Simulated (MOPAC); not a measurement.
# CH3Cl3Ge (SMILES Cl[C](Cl)(Cl)[GeH3]) at PM6-D3H4X (COSMO toluene)

Aim: a single-point energy of CH3Cl3Ge. 

Program for the calculation: MOPAC 23.2.5.

8 further runs of the same task are left out: 3 that didn't finish, 5 set aside as unsound or not needed.

## (1) The system as given

CH3Cl3Ge has 8 atoms, charge 0, and is taken as a singlet. As SMILES, `Cl[C](Cl)(Cl)[GeH3]`. Geometry: a GFN2-xTB relaxation, a rough one for these elements and not checked as a minimum.

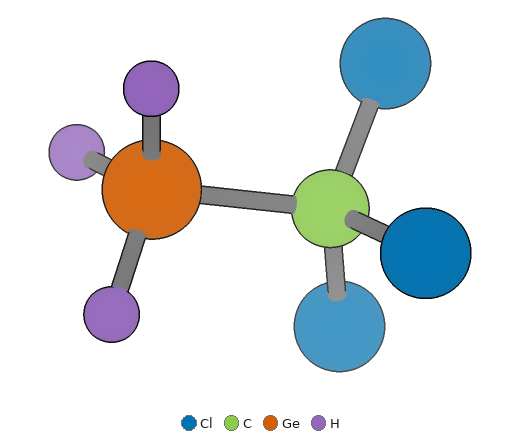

Viewed from a chosen angle; chlorine blue, carbon green, germanium orange, hydrogen purple.

## (2) The energy at PM6-D3H4X (COSMO toluene)

Input file calc.mop:

```
PM6-D3H4X 1SCF EPS=2.37 AUX(PRECISION=6) T=10M THREADS=1


Cl     1.134300 +1    -1.386620 +1     1.370350 +1
C      0.510530 +1    -0.763540 +1    -0.158430 +1
Cl     1.861850 +1    -0.361140 +1    -1.219880 +1
Cl    -0.488450 +1    -1.998540 +1    -0.928110 +1
Ge    -0.578170 +1     0.862770 +1     0.179190 +1
H      0.326060 +1     1.858130 +1     0.819480 +1
H     -1.074890 +1     1.332300 +1    -1.144420 +1
H     -1.691230 +1     0.456640 +1     1.081830 +1
```

On the command line:

```console
$ mopac calc.mop
```

calc.out:

```text
MOPAC v23.2.5
PM6-D3H4X CALCULATION RESULTS

 *  PM6-D3H4   - CORRECT DISPERSION AND HYDROGEN BOND TERMS USING THE D3H4 METHOD
 *  EPS=2.37   - USE COSMO IMPLICIT SOLVATION MODEL
 *  1SCF       - DO 1 SCF AND THEN STOP
 *  THREADS=1  - MULTI-THREADING NOT USED
 *  AUX        - OUTPUT AUXILIARY INFORMATION
PM6-D3H4X 1SCF EPS=2.37 AUX(PRECISION=6) T=10M THREADS=1

   ATOM   CHEMICAL          X               Y               Z
  NUMBER   SYMBOL      (ANGSTROMS)     (ANGSTROMS)     (ANGSTROMS)

     1      Cl          1.13430000  *  -1.38662000  *   1.37035000  *
     2       C          0.51053000  *  -0.76354000  *  -0.15843000  *
     3      Cl          1.86185000  *  -0.36114000  *  -1.21988000  *
     4      Cl         -0.48845000  *  -1.99854000  *  -0.92811000  *
     5      Ge         -0.57817000  *   0.86277000  *   0.17919000  *
     6       H          0.32606000  *   1.85813000  *   0.81948000  *
     7       H         -1.07489000  *   1.33230000  *  -1.14442000  *
     8       H         -1.69123000  *   0.45664000  *   1.08183000  *

          CARTESIAN COORDINATES

    NO.       ATOM           X           Y           Z

     1        Cl          1.1343     -1.3866      1.3704
     2         C          0.5105     -0.7635     -0.1584
     3        Cl          1.8619     -0.3611     -1.2199
     4        Cl         -0.4885     -1.9985     -0.9281
     5        Ge         -0.5782      0.8628      0.1792
     6         H          0.3261      1.8581      0.8195
     7         H         -1.0749      1.3323     -1.1444
     8         H         -1.6912      0.4566      1.0818

           Empirical Formula: C H3 Cl3 Ge  =     8 atoms

      MOLECULAR POINT GROUP   :   C3v

      RHF CALCULATION, NO. OF DOUBLY OCCUPIED LEVELS = 16

 -------------------------------------------------------------------------------
 PM6-D3H4X 1SCF EPS=2.37 AUX(PRECISION=6) T=10M THREADS=1

     1SCF WAS SPECIFIED, SO BFGS WAS NOT USED
     SCF FIELD WAS ACHIEVED

                              PM6-D3H4X CALCULATION

          FINAL HEAT OF FORMATION =         -5.14116 KCAL/MOL =     -21.51062 KJ/MOL
          VAN DER WAALS AREA      =        149.43 SQUARE ANGSTROMS

          DIELECTRIC ENERGY       =         -0.05516 EV
          COSMO AREA              =        149.43 SQUARE ANGSTROMS
          COSMO VOLUME            =        150.04 CUBIC ANGSTROMS

          IONIZATION POTENTIAL    =         10.500450 EV
          HOMO LUMO ENERGIES (EV) =        -10.500 -0.672
          NO. OF FILLED LEVELS    =         16
          MOLECULAR WEIGHT        =        193.9837         POINT GROUP:  C3v

          MOLECULAR DIMENSIONS (Angstroms)

            Atom       Atom       Distance
            H     7   Cl     1     4.31244
            H     8   Cl     3     4.19570
           Cl     4    H     6     4.12126

          SCF CALCULATIONS        =          2

          WALL-CLOCK TIME         =      0.027 SECONDS
          COMPUTATION TIME        =      0.026 SECONDS

   ATOM   CHEMICAL          X               Y               Z
  NUMBER   SYMBOL      (ANGSTROMS)     (ANGSTROMS)     (ANGSTROMS)

     1      Cl          1.13430000  *  -1.38662000  *   1.37035000  *
     2       C          0.51053000  *  -0.76354000  *  -0.15843000  *
     3      Cl          1.86185000  *  -0.36114000  *  -1.21988000  *
     4      Cl         -0.48845000  *  -1.99854000  *  -0.92811000  *
     5      Ge         -0.57817000  *   0.86277000  *   0.17919000  *
     6       H          0.32606000  *   1.85813000  *   0.81948000  *
     7       H         -1.07489000  *   1.33230000  *  -1.14442000  *
     8       H         -1.69123000  *   0.45664000  *   1.08183000  *

                             CARTESIAN COORDINATES

   1   Cl        1.134300000    -1.386620000     1.370350000
   2    C        0.510530000    -0.763540000    -0.158430000
   3   Cl        1.861850000    -0.361140000    -1.219880000
   4   Cl       -0.488450000    -1.998540000    -0.928110000
   5   Ge       -0.578170000     0.862770000     0.179190000
   6    H        0.326060000     1.858130000     0.819480000
   7    H       -1.074890000     1.332300000    -1.144420000
   8    H       -1.691230000     0.456640000     1.081830000

           Empirical Formula: C H3 Cl3 Ge  =     8 atoms

      MOLECULAR POINT GROUP   :   C3v

                  EIGENVALUES
 -28.66746 -26.58527 -26.58401 -22.84576 -19.80034 -16.49713 -16.49634 -14.76847
 -12.69796 -12.69315 -11.88662 -11.88633 -11.30527 -11.30448 -11.27170 -10.50045
  -0.67225  -0.19705  -0.07366  -0.07313   2.20867   2.21078   3.12660  86.27878
  86.35877  86.98930  86.99088  87.54684  87.57033  87.57109  88.12946  88.13120
  88.57231  88.57313  88.85326  88.98405  88.98580  89.31746

              NET ATOMIC CHARGES AND DIPOLE CONTRIBUTIONS

  ATOM NO.   TYPE          CHARGE      No. of ELECS.   s-Pop       p-Pop       d-Pop
    1         Cl          -0.104352        7.1044     1.99134     5.10596     0.00705
    2          C           0.064411        3.9356     1.20304     2.73255
    3         Cl          -0.104556        7.1046     1.99134     5.10617     0.00705
    4         Cl          -0.104555        7.1046     1.99135     5.10616     0.00704
    5         Ge          -0.090386        4.0904     1.19795     2.89244
    6          H           0.113096        0.8869     0.88690
    7          H           0.113190        0.8868     0.88681
    8          H           0.113152        0.8868     0.88685
 DIPOLE           X         Y         Z       TOTAL
 POINT-CHG.    -2.176     3.251     0.676     3.970
 HYBRID         0.552    -0.824    -0.171     1.006
 SUM           -1.624     2.427     0.505     2.964

          ATOMIC ORBITAL ELECTRON POPULATIONS

     Atom    s        px        py        pz      x^2-y^2     xz        z^2       yz        xy
    1 Cl   1.99134   1.87646   1.88330   1.34621   0.00035   0.00190   0.00231   0.00180   0.00069
    2  C   1.20304   0.90447   0.97806   0.85002
    3 Cl   1.99134   1.50109   1.93005   1.67503   0.00127   0.00263   0.00104   0.00080   0.00131
    4 Cl   1.99135   1.70063   1.58927   1.81626   0.00125   0.00124   0.00089   0.00153   0.00214
    5 Ge   1.19795   0.97496   0.85560   1.06188
    6  H   0.88690
    7  H   0.88681
    8  H   0.88685

 *                    *
 * JOB ENDED NORMALLY *
 *                    *

 TOTAL JOB TIME:             0.04 SECONDS

 == MOPAC DONE ==
```

It took 0.06 s on 1 thread of Arm Neoverse N1, shared host.

## (3) Summary of results

Level: PM6-D3H4X (COSMO toluene).

```
         quantity          value
    dipole moment         2.96 D
      HOMO energy      -10.50 eV
      LUMO energy       -0.67 eV
    HOMO–LUMO gap        9.83 eV
heat of formation  -5.1 kcal/mol
```
